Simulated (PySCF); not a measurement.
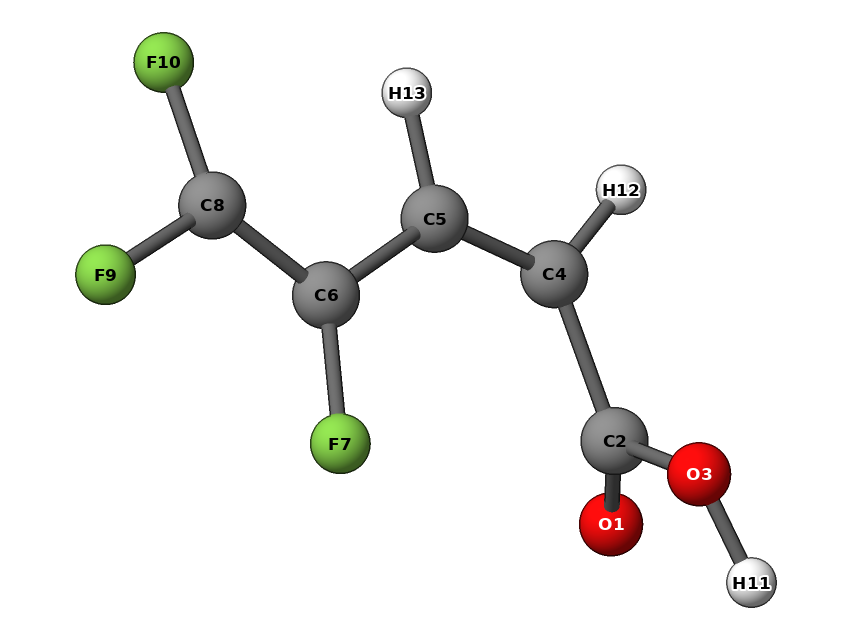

The questions are on isotropic NMR shieldings of the H atoms. Geometry: a frame of a GFN2-xTB molecular-dynamics simulation, not a minimum. Properties computed with GIAO PBE0/pcSseg-1 NMR shielding, non-relativistic, gas phase (PySCF 2.14.0).

List the isotropic NMR shieldings of the H atoms.

| atom | σ (ppm) |
| --- | --- |
| H11 | 24.77 |
| H12 | 25.10 |
| H13 | 25.73 |

Time and hardware: the PBE0/pcSseg-1 NMR shielding run behind this (13 atoms in its input) took 64 s of wall time on one thread (processor not recorded).
